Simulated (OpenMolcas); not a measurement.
# CHF₃: single-point calculation (part 1 of 2)

The run: single-point calculation of CHF₃, SMILES FC(F)F. Method and program: FNO-MP2/pcseg-2, RHF (OpenMolcas 26.06).

The geometry comes from this level: PBE0-D4/def2-TZVP.

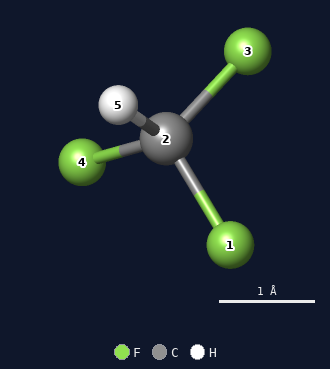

**Figure 1.** The structure (ball-and-stick view, seen at a tilt; atoms are numbered from 1 in the order of the input).

Results in brief

- outcome: converged
- total energy: −337.785147 hartree
- SCF energy: −336.909276 hartree
- correlation energy: −0.875871 hartree
- basis functions: 134
- HOMO of the SCF reference: −16.28 eV
- LUMO of the SCF reference: 2.84 eV
- hardware: 1 thread of Arm Neoverse V1, 24 GiB of memory available, shared host
- wall time: 8.7 s
- peak memory: 0.094 GiB

Input file
```
* CHF3 FNO-MP2
>>> EXPORT MOLCAS_PRINT=2

&gateway
 baslib = $CurrDir
 coord
 5
 bohr
 F     -1.26356537    -0.62304270     2.03937354
 C      0.03684966     0.10650496     0.01288793
 F      1.97920466    -1.46221338    -0.29757517
 F     -1.45994571    -0.06631049    -2.00201365
 H      0.70745677     2.04508051     0.24730846
 basis = pcseg-2
 group = NoSym
 ricd

&seward

&scf
 prorbitals = 0

&mbpt2
 fnomp2 = 0.8
 domp2
 frozen = 4
```

Launch command:
```bash
export MOLCAS_MEM=1860
pymolcas job.input > job.log
```

The program's output
```
--- Start Module: gateway ---

                                              &GATEWAY

                       available to each process: 1.9 GB of memory, 1 thread

 Basis Set     1 Label: F.PCSEG-2
 Basis set is read from library:.
 basistype.tbl is not found

 Basis Set     2 Label: C.PCSEG-2
 Basis set is read from library:.
 basistype.tbl is not found

 Basis Set     3 Label: F.PCSEG-2
 Basis set is read from library:.
 basistype.tbl is not found

 Basis Set     4 Label: H.PCSEG-2
 Basis set is read from library:.
 basistype.tbl is not found

++    Symmetry information:
      ---------------------

                    Character Table for C1

                             E
                    a        1  x, y, xy, Rz, z, xz, Ry, yz, Rx, I
--

++    Basis set information:
      ----------------------

      Basis set label: F.PCSEG-2.........

      Electronic valence basis set:
      ------------------
      Associated Effective Charge   9.000000 au
      Associated Actual Charge      9.000000 au
      Nuclear Model: Point charge

      Shell  nPrim  nBasis  Cartesian Spherical Contaminant
         s      11       4        X
         p       6       3        X
         d       2       2                 X
         f       1       1                 X

      Basis set label: C.PCSEG-2.........

      Electronic valence basis set:
      ------------------
      Associated Effective Charge   6.000000 au
      Associated Actual Charge      6.000000 au
      Nuclear Model: Point charge

      Shell  nPrim  nBasis  Cartesian Spherical Contaminant
         s      11       4        X
         p       6       3        X
         d       2       2                 X
         f       1       1                 X

      Basis set label: F.PCSEG-2.........

      Electronic valence basis set:
      ------------------
      Associated Effective Charge   9.000000 au
      Associated Actual Charge      9.000000 au
      Nuclear Model: Point charge

      Shell  nPrim  nBasis  Cartesian Spherical Contaminant
         s      11       4        X
         p       6       3        X
         d       2       2                 X
         f       1       1                 X

      Basis set label: H.PCSEG-2.........

      Electronic valence basis set:
      ------------------
      Associated Effective Charge   1.000000 au
      Associated Actual Charge      1.000000 au
      Nuclear Model: Point charge

      Shell  nPrim  nBasis  Cartesian Spherical Contaminant
         s       6       3        X
         p       2       2        X
         d       1       1                 X
--

++    Molecular structure info:
      -------------------------

                    ************************************************
                    **** Cartesian Coordinates / bohr, angstrom ****
                    ************************************************

     Center  Label                x              y              z                     x              y              z
        1      F1              -1.263565      -0.623043       2.039374             -0.668650      -0.329700       1.079190
        2      C2               0.036850       0.106505       0.012888              0.019500       0.056360       0.006820
        3      F3               1.979205      -1.462213      -0.297575              1.047350      -0.773770      -0.157470
        4      F4              -1.459946      -0.066310      -2.002014             -0.772570      -0.035090      -1.059420
        5      H5               0.707457       2.045081       0.247308              0.374370       1.082210       0.130870

                    ***************************************
                    *    InterNuclear Distances / bohr    *
                    ***************************************

               1 F1            2 C2            3 F3            4 F4            5 H5
    1 F1       0.000000
    2 C2       2.515942        0.000000
    3 F3       4.084250        2.515951        0.000000
    4 F4       4.084278        2.515967        4.084288        0.000000
    5 H5       3.770319        2.064641        3.770325        3.770286        0.000000

                    *******************************************
                    *    InterNuclear Distances / angstrom    *
                    *******************************************

               1 F1            2 C2            3 F3            4 F4            5 H5
    1 F1       0.000000
    2 C2       1.331379        0.000000
    3 F3       2.161292        1.331384        0.000000
    4 F4       2.161307        1.331392        2.161312        0.000000
    5 H5       1.995167        1.092561        1.995170        1.995149        0.000000

                    **************************************
                    *    Valence Bond Angles / degree    *
                    **************************************
                          Atom centers                 Phi
                      1 F1       2 C2       3 F3       108.52
                      1 F1       2 C2       4 F4       108.52
                      1 F1       2 C2       5 H5       110.41
                      3 F3       2 C2       4 F4       108.52
                      3 F3       2 C2       5 H5       110.41
                      4 F4       2 C2       5 H5       110.41
--

            Nuclear Potential Energy            133.95293441 au

--- Stop Module: gateway /rc=_RC_ALL_IS_WELL_ ---

--- Start Module: seward ---

                                              &SEWARD

                       available to each process: 1.9 GB of memory, 1 thread

               SEWARD will generate:
                  Multipole Moment integrals up to order  2
                  Kinetic Energy integrals
                  Nuclear Attraction integrals (point charge)
                  One-Electron Hamiltonian integrals
                  Velocity integrals
                  Orbital angular momentum around ( -0.1855  -0.5362  -0.0649 )
                  Velocity quadrupole around ( -0.1855  -0.5362  -0.0649 )
                  RI decomposed two-electron repulsion integrals stored Cholesky style
                   - acCD auxiliary basis
                   - CD Threshold:   1.00E-04

                   Integrals are discarded if absolute value <: 1.00E-14
                   Integral cutoff threshold is set to       <: 1.00E-16

            Nuclear Potential Energy            133.95293441 au

      Basis set specifications :
      Symmetry species         a
      Basis functions          134

--- Stop Module: seward /rc=_RC_ALL_IS_WELL_ ---
--- Module seward spent 2 seconds ---

--- Start Module: scf ---

                                                &SCF

                       available to each process: 1.9 GB of memory, 1 thread

++    Input section:
      --------------

      Header of the integral files:

      Cartesian coordinates in angstrom:
      -----------------------------------------------------
      No.  Label        X            Y            Z
      -----------------------------------------------------
       1   F1        -0.66865000  -0.32970000   1.07919000
       2   C2         0.01950000   0.05636000   0.00682000
       3   F3         1.04735000  -0.77377000  -0.15747000
       4   F4        -0.77257000  -0.03509000  -1.05942000
       5   H5         0.37437000   1.08221000   0.13087000
      -----------------------------------------------------
      Nuclear repulsion energy =  133.95293441
--

++    Orbital specifications:
      -----------------------

      Symmetry species               1
                                     a
      Frozen orbitals                0
      Occupied orbitals             17
      Secondary orbitals           117
      Deleted orbitals               0
      Total number of orbitals     134
      Number of basis functions    134
--

      Molecular charge                           0.000

++    Optimization specifications:
      ----------------------------

      SCF Algorithm: LK-RI/DF
      LK screening threshold:                     4.50E-02
      Local-Exchange (LK) algorithm.
       - the density matrix is decomposed
      The actual AO density is used
      Number of density matrices in core                 5
      Maximum number of NDDO SCF iterations            400
      Maximum number of HF SCF iterations              400
      Threshold for SCF energy change             1.00E-09
      Threshold for density matrix                1.00E-04
      Threshold for Fock matrix                   1.50E-04
      Threshold for linear dependence             1.00E-09
      Threshold at which DIIS is turned on        1.50E-01
      Maximum depth in the DIIS procedure                5
      Maximum depth in the BFGS Hessian update          30
      Threshold at which QNR/C2DIIS is turned on  7.50E-02
      Threshold for Norm(delta) (QNR/C2DIIS)      1.00E-03
      All orbitals punched on: SCFORB
--

      Input vectors read from INPORB
      Orbital file label: *Guess orbitals

++ Convergence information
                                   SCF        iterations: Energy and convergence statistics

Iter     Tot. SCF        One-elec.       Two-elec.     Energy      Max Dij or  Max Fij      DNorm      TNorm      AccCon     Time
         Energy          Energy          Energy        Change      Delta Norm                                                in Sec.
   1  -336.320886470  -733.212966183   262.939145308   0.00E+00    2.99E-01*   1.50E-01*    6.29E+00   1.92E+02   None         0.
   2  -336.768798076  -735.113735639   264.392003157  -4.48E-01*   1.27E-01*   1.15E-01*    6.31E+00   1.94E+02   EDIIS        0.
   3  -336.864616920  -736.432520620   265.614969294  -9.58E-02*   1.77E-02*   3.22E-02*    6.29E+00   1.94E+02   c2DIIS       0.
   4  -336.908919158  -735.399922834   264.538069271  -4.43E-02*   1.04E-02*   3.64E-03*    6.29E+00   1.94E+02   QNRc2DIIS    0.
   5  -336.909231338  -735.649736164   264.787570421  -3.12E-04*   3.66E-03*   1.39E-03*    6.29E+00   1.94E+02   QNRc2DIIS    0.
   6  -336.909274372  -735.585508819   264.723300042  -4.30E-05*   9.53E-04    2.64E-04*    6.29E+00   1.94E+02   QNRc2DIIS    0.
   7  -336.909276041  -735.579953642   264.717743196  -1.67E-06*   2.60E-04    1.58E-04*    6.29E+00   1.94E+02   QNRc2DIIS    0.
   8  -336.909276356  -735.581051321   264.718840560  -3.15E-07*   9.60E-05    2.30E-05     6.29E+00   1.94E+02   QNRc2DIIS    0.
   9  -336.909276374  -735.581585795   264.719375015  -1.81E-08*   1.30E-05    3.64E-06     6.29E+00   1.94E+02   QNRc2DIIS    0.
  10  -336.909276375  -735.581580573   264.719369793  -3.21E-10    2.20E-06    6.31E-07     6.29E+00   1.94E+02   QNRc2DIIS    0.

       Convergence after  10 Iterations
--
```
